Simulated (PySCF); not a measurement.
```xyz
16

C     2.1172   -0.3765   -1.7515
C     0.9858   -0.9020   -1.2954
C     0.1720   -0.2920   -0.2397
C    -1.0135   -0.8911    0.0763
C    -1.9110   -0.6738    1.1722
O    -1.7864   -0.1574    2.2387
F    -3.1177   -1.2903    0.9024
O     0.7124    0.8214    0.2445
C    -0.0275    1.7207    1.0452
H     2.4974    0.5535   -1.3653
H     2.6937   -0.8622   -2.5191
H     0.6112   -1.8358   -1.6869
H    -1.3231   -1.7045   -0.5638
H     0.5855    2.6181    1.1157
H    -0.2196    1.3206    2.0418
H    -0.9841    1.9601    0.5735
```

Geometry: GFN2-xTB.

Method: B3LYP/def2-SVPD, SCF density, gas phase (PySCF).

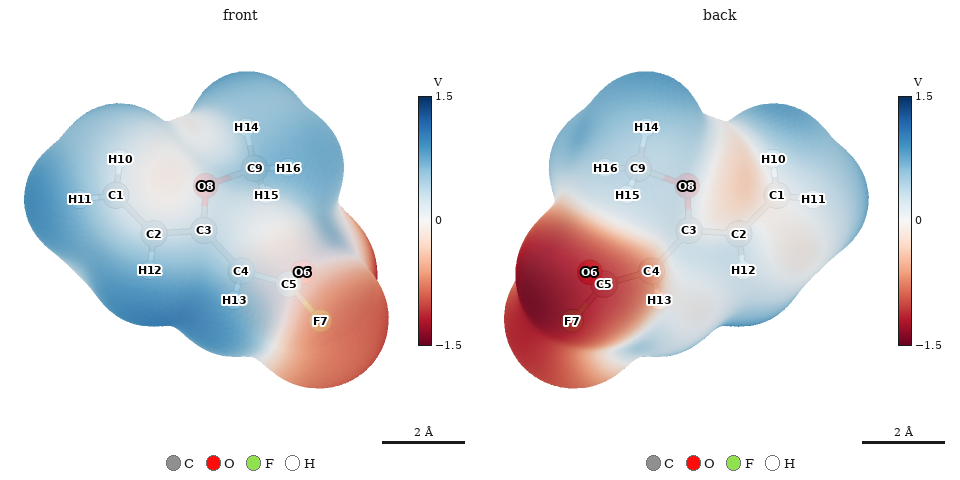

C₆H₇FO₂ (SMILES C=C/C(=C/C(=O)F)OC). The molecular electrostatic potential painted on the density surface at 0.001 e/bohr³, seen from the front and from behind; red is negative and blue positive.

Question: Describe the electrostatic potential map.

Answer: The most negative region (about −1.4 V) lies over O6, the most positive (about +1.0 V) over H12 and H13. O6 is a likely acceptor of a hydrogen bond.

The TDDFT B3LYP/def2-SVPD run behind this (16 atoms in its input) needed 52 s of wall time on one thread of Arm Neoverse V2, with a peak memory of 1 GiB. The host was shared, so the time is rough.
